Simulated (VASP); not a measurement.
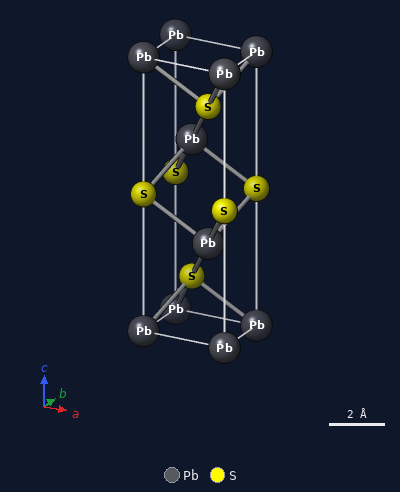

Figure 1. The input geometry (ball-and-stick view of the cell 3 times as large as that of the calculation, set on its symmetry axes, seen slightly off an axis). An atom can appear more than once, as a periodic image. Near neighbours in the periodic cell (some may lie outside the picture): Pb has 6 S at 3.00 Å; S has 6 Pb at 3.00 Å.

## Run report: PbS, single-point calculation

- system: PbS (R-3m, 2 atoms in the cell)
- method: DFT, plane waves, PAW, settings varied from a PBE run (VASP 6.6.1)

The structure was built on a prototype by a generator. The geometry comes from this level: r2SCAN (a point of a series of strains).

**OSZICAR**
```
N       E                     dE             d eps       ncg     rms          rms(c)
DAV:   1     0.840543652975E+02    0.84054E+02   -0.98080E+03  4444   0.124E+03
DAV:   2    -0.786607128582E+02   -0.16272E+03   -0.15634E+03  4786   0.322E+02
DAV:   3    -0.908291632022E+02   -0.12168E+02   -0.12050E+02  5769   0.932E+01
DAV:   4    -0.911421335696E+02   -0.31297E+00   -0.31264E+00  5727   0.162E+01
DAV:   5    -0.911529674505E+02   -0.10834E-01   -0.10833E-01  6350   0.299E+00    0.637E+00
DAV:   6    -0.864606768606E+02    0.46923E+01   -0.30283E+00  5388   0.303E+01    0.356E+00
DAV:   7    -0.864958189131E+02   -0.35142E-01   -0.48974E-01  5376   0.614E+00    0.275E+00
DAV:   8    -0.865214840369E+02   -0.25665E-01   -0.20173E-01  4687   0.370E+00    0.141E+00
DAV:   9    -0.865745754319E+02   -0.53091E-01   -0.33287E-01  4612   0.431E+00    0.805E-01
DAV:  10    -0.864872371918E+02    0.87338E-01   -0.20894E-01  4934   0.337E+00    0.233E-01
DAV:  11    -0.864881602917E+02   -0.92310E-03   -0.66084E-03  6029   0.526E-01    0.136E-01
DAV:  12    -0.864876717262E+02    0.48857E-03   -0.42781E-04  5050   0.202E-01    0.797E-02
DAV:  13    -0.864875456816E+02    0.12604E-03   -0.53110E-04  5046   0.191E-01    0.356E-02
DAV:  14    -0.864873749923E+02    0.17069E-03   -0.17564E-04  4986   0.143E-01    0.201E-02
DAV:  15    -0.864873844253E+02   -0.94331E-05   -0.54710E-06  5977   0.167E-02    0.598E-03
DAV:  16    -0.864873880320E+02   -0.36066E-05   -0.36223E-06  4876   0.129E-02    0.213E-03
DAV:  17    -0.864874023526E+02   -0.14321E-04   -0.31946E-07  5607   0.461E-03    0.965E-04
DAV:  18    -0.864874112910E+02   -0.89384E-05   -0.85534E-08  3648   0.293E-03    0.306E-04
DAV:  19    -0.864874110489E+02    0.24206E-06   -0.88941E-09  2600   0.770E-04    0.127E-04
DAV:  20    -0.864874102445E+02    0.80439E-06   -0.21109E-09  2514   0.487E-04    0.816E-05
DAV:  21    -0.864874092294E+02    0.10151E-05   -0.88778E-10  2453   0.290E-04    0.734E-05
DAV:  22    -0.864874096020E+02   -0.37254E-06   -0.24065E-10  2437   0.180E-04    0.205E-05
DAV:  23    -0.864874095968E+02    0.51880E-08   -0.47940E-11  2414   0.763E-05
   1 F= -.86487410E+02 E0= -.86487410E+02  d E =-.412976E-08  mag=     0.0000
```

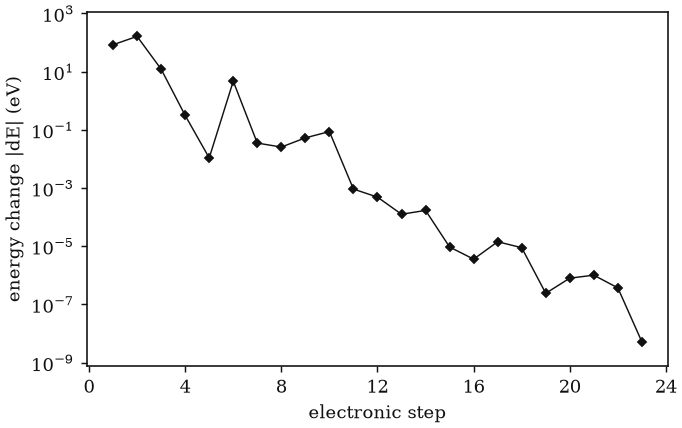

Figure 2. Convergence of the self-consistent field: energy change |dE| against the electronic step. It takes 23 electronic steps. The density is held fixed in the first few steps, and dE rises again when its update begins.

**Parts of OUTCAR**
```
k-points           NKPTS =     65   k-points in BZ     NKDIM =     65   number of bands    NBANDS=     17

   NELECT =      20.0000    total number of electrons

   dimension x,y,z NGX =    32 NGY =   32 NGZ =   32
   dimension x,y,z NGXF=    64 NGYF=   64 NGZF=   64

  energy-cutoff  :      520.00
  volume of cell :       53.81
      direct lattice vectors                 reciprocal lattice vectors
    -0.040919857  2.976185146  2.976185146    -0.164574628  0.166868925  0.166868925
     2.976185146 -0.040919857  2.976185146     0.166868925 -0.164574628  0.166868925
     2.976185146  2.976185146 -0.040919857     0.166868925  0.166868925 -0.164574628

 k-points in reciprocal lattice and weights: KPOINTS created by Atomic Simulation Env
   0.00000000  0.00000000  0.00000000       0.002
   0.12500000  0.00000000 -0.00000000       0.012
   0.25000000  0.00000000 -0.00000000       0.012
   0.37500000  0.00000000 -0.00000000       0.012
   0.50000000  0.00000000 -0.00000000       0.006
   0.12500000  0.12500000  0.00000000       0.012
   0.25000000  0.12500000  0.00000000       0.023
   0.37500000  0.12500000  0.00000000       0.023
   0.50000000  0.12500000  0.00000000       0.023
  -0.37500000  0.12500000  0.00000000       0.023
  -0.25000000  0.12500000 -0.00000000       0.023
  -0.12500000  0.12500000  0.00000000       0.012
   0.25000000  0.25000000  0.00000000       0.012
   0.37500000  0.25000000 -0.00000000       0.023
   0.50000000  0.25000000  0.00000000       0.023
  -0.37500000  0.25000000 -0.00000000       0.023
  -0.25000000  0.25000000  0.00000000       0.012
   0.37500000  0.37500000 -0.00000000       0.012
   0.50000000  0.37500000 -0.00000000       0.023
  -0.37500000  0.37500000  0.00000000       0.012
   0.50000000  0.50000000  0.00000000       0.006
   0.12500000  0.12500000  0.12500000       0.004
   0.25000000  0.12500000  0.12500000       0.012
   0.37500000  0.12500000  0.12500000       0.012
   0.50000000  0.12500000  0.12500000       0.012
  -0.37500000  0.12500000  0.12500000       0.012
  -0.25000000  0.12500000  0.12500000       0.012
  -0.12500000  0.12500000  0.12500000       0.012
   0.25000000  0.25000000  0.12500000       0.012
   0.37500000  0.25000000  0.12500000       0.023
   0.50000000  0.25000000  0.12500000       0.023
  -0.37500000  0.25000000  0.12500000       0.023
  -0.25000000  0.25000000  0.12500000       0.023
  -0.12500000  0.25000000  0.12500000       0.023
   0.37500000  0.37500000  0.12500000       0.012
   0.50000000  0.37500000  0.12500000       0.023
  -0.37500000  0.37500000  0.12500000       0.023
  -0.25000000  0.37500000  0.12500000       0.023
  -0.12500000  0.37500000  0.12500000       0.023
   0.50000000  0.50000000  0.12500000       0.012
  -0.37500000  0.50000000  0.12500000       0.023
  -0.25000000  0.50000000  0.12500000       0.023
  -0.12500000  0.50000000  0.12500000       0.012
  -0.37500000 -0.37500000  0.12500000       0.012
  -0.25000000 -0.37500000  0.12500000       0.023
  -0.25000000 -0.25000000  0.12500000       0.012
   0.25000000  0.25000000  0.25000000       0.004
   0.37500000  0.25000000  0.25000000       0.012
   0.50000000  0.25000000  0.25000000       0.012
  -0.37500000  0.25000000  0.25000000       0.012
  -0.25000000  0.25000000  0.25000000       0.012
   0.37500000  0.37500000  0.25000000       0.012
   0.50000000  0.37500000  0.25000000       0.023
  -0.37500000  0.37500000  0.25000000       0.023
  -0.25000000  0.37500000  0.25000000       0.023
   0.50000000  0.50000000  0.25000000       0.012
  -0.37500000  0.50000000  0.25000000       0.023
  -0.25000000  0.50000000  0.25000000       0.012
  -0.37500000 -0.37500000  0.25000000       0.012
   0.37500000  0.37500000  0.37500000       0.004
   0.50000000  0.37500000  0.37500000       0.012
  -0.37500000  0.37500000  0.37500000       0.012
   0.50000000  0.50000000  0.37500000       0.012
  -0.37500000  0.50000000  0.37500000       0.012
   0.50000000  0.50000000  0.50000000       0.002

 E-fermi :   5.4436

 k-point     1 :       0.0000    0.0000    0.0000
  band No.  band energies     occupation
      1     -12.0308      1.00000
      2     -12.0308      1.00000
      3     -12.0198      1.00000
      4     -12.0164      1.00000
      5     -12.0164      1.00000
      6      -8.7647      1.00000
      7      -1.1576      1.00000
      8       2.9850      1.00000
      9       2.9850      1.00000
     10       3.1330      1.00000
     11      10.3642      0.00000
     12      10.4012      0.00000
     13      10.4012      0.00000
     14      12.4640      0.00000
     15      12.4640      0.00000
     16      12.7396      0.00000
     17      14.4281      0.00000

 k-point     2 :       0.1250    0.0000   -0.0000
  band No.  band energies     occupation
      1     -12.0351      1.00000
      2     -12.0325      1.00000
      3     -12.0164      1.00000
      4     -12.0151      1.00000
      5     -12.0108      1.00000
      6      -8.6352      1.00000
      7      -1.5998      1.00000
      8       3.0354      1.00000
      9       3.1529      1.00000
     10       3.3440      1.00000
     11       9.3096      0.00000
     12       9.6998      0.00000
     13       9.7014      0.00000
     14      12.4046      0.00000
     15      12.8083      0.00000
     16      13.0584      0.00000
     17      15.6007      0.00000

 k-point     3 :       0.2500    0.0000   -0.0000
  band No.  band energies     occupation
      1     -12.0457      1.00000
      2     -12.0406      1.00000
      3     -12.0154      1.00000
      4     -12.0014      1.00000
      5     -11.9974      1.00000
      6      -8.2770      1.00000
      7      -2.5546      1.00000
      8       3.1756      1.00000
      9       3.2736      1.00000
     10       4.0171      1.00000
     11       7.7439      0.00000
     12       8.5348      0.00000
     13       8.5699      0.00000
     14      12.5826      0.00000
     15      13.6455      0.00000
     16      13.9184      0.00000
     17      17.4761      0.00000

 k-point     4 :       0.3750    0.0000   -0.0000
  band No.  band energies     occupation
      1     -12.0563      1.00000
      2     -12.0497      1.00000
      3     -12.0145      1.00000
      4     -11.9868      1.00000
      5     -11.9839      1.00000
      6      -7.8175      1.00000
      7      -3.4892      1.00000
      8       3.3521      1.00000
      9       3.4201      1.00000
     10       4.6915      1.00000
     11       6.5094      0.00000
     12       7.6283      0.00000
     13       7.6950      0.00000
     14      13.4373      0.00000
     15      14.8539      0.00000
     16      15.1524      0.00000
     17      17.3398      0.00000

 k-point     5 :       0.5000    0.0000   -0.0000
  band No.  band energies     occupation
      1     -12.0606      1.00000
      2     -12.0536      1.00000
      3     -12.0143      1.00000
      4     -11.9807      1.00000
      5     -11.9783      1.00000
      6      -7.5739      1.00000
      7      -3.9074      1.00000
      8       3.4408      1.00000
      9       3.4938      1.00000
     10       5.1569      1.00000
     11       5.8487      0.00000
     12       7.2829      0.00000
     13       7.3639      0.00000
     14      14.3942      0.00000
     15      15.7740      0.00000
     16      15.8467      0.00000
     17      16.3598      0.00000

 [... the levels of 59 k-points are left out ...]

 k-point    65 :       0.5000    0.5000    0.5000
  band No.  band energies     occupation
      1     -12.0555      1.00000
      2     -12.0555      1.00000
      3     -12.0185      1.00000
      4     -11.9776      1.00000
      5     -11.9776      1.00000
      6      -7.5420      1.00000
      7      -3.8100      1.00000
      8       3.4022      1.00000
      9       3.4022      1.00000
     10       5.0481      1.00000
     11       5.7084      0.00000
     12       7.1710      0.00000
     13       7.1710      0.00000
     14      14.4173      0.00000
     15      16.0293      0.00000
     16      16.0293      0.00000
     17      16.2603      0.00000

  Total       -0.3819062     -0.3819062     -0.3819062      0.0962080      0.0962080      0.0962080
  in kB      -11.3708362    -11.3708362    -11.3708362      2.8644870      2.8644870      2.8644870
  external PRESSURE =     -11.3708362 kB  Pullay stress =       0.0000000 kB

 POSITION                                       TOTAL-FORCE (eV/Angst)
 -----------------------------------------------------------------------------------
      0.00000      0.00000      0.00000         0.000000     -0.000000      0.000000
      2.95573      2.95573      2.95573        -0.000000      0.000000     -0.000000
 -----------------------------------------------------------------------------------
    total drift:                                0.000000     -0.000000     -0.000000

  FREE ENERGIE OF THE ION-ELECTRON SYSTEM (eV)
  ---------------------------------------------------
  free  energy   TOTEN  =       -86.4874095968 eV

  energy  without entropy=      -86.4874095927  energy(sigma->0) =      -86.48740959
```

This output came from the following input.

**INCAR**
```
ENCUT = 520.000000
SIGMA = 0.020000
EDIFF = 1.00e-07
PREC = Accurate
IBRION = -1
ISIF = 2
ISMEAR = -1
NBANDS = 17
NSW = 0
LASPH = .TRUE.
LCHARG = .FALSE.
LWAVE = .FALSE.
LREAL = .FALSE.
ISPIN = 2
MAGMOM = -1 1
METAGGA = SCAN
NELM = 87
```

**KPOINTS**
```
KPOINTS created by Atomic Simulation Environment
0
Gamma
8 8 8
0 0 0
```

**POSCAR**
```
Pb S
 1.0000000000000000
    -0.0409198569000000    2.9761851461000002    2.9761851461000002
     2.9761851461000002   -0.0409198569000000    2.9761851461000002
     2.9761851461000002    2.9761851461000002   -0.0409198569000000
 Pb  S
   1   1
Cartesian
  0.0000000000000000  0.0000000000000000  0.0000000000000000
  2.9557252176500004  2.9557252176500004  2.9557252176500000
```

Launch command:
```bash
mpirun -np 1 vasp_std
```

**Key numbers**

- outcome: converged
- space group (tolerance 0.01 Å): R-3m (166)
- electrons treated: 20
- free energy: −86.4874 eV
- Fermi energy: 5.444 eV
- pressure: −1.14 GPa
- largest force (length of the vector): under 0.001 eV/Å
- hardware: 1 CPU thread, shared host
- wall time: 5.1 min
- peak memory: 0.27 GiB

**Remarks**

Settings chosen away from the usual ones: ISPIN = 2; MAGMOM = -1 1; METAGGA = SCAN; GGA = null; NELM = 87. Spin–orbit coupling is left out, which matters for Pb.

Hardware: one MPI rank of Intel Xeon Platinum 8488C. The machine was shared with other jobs.
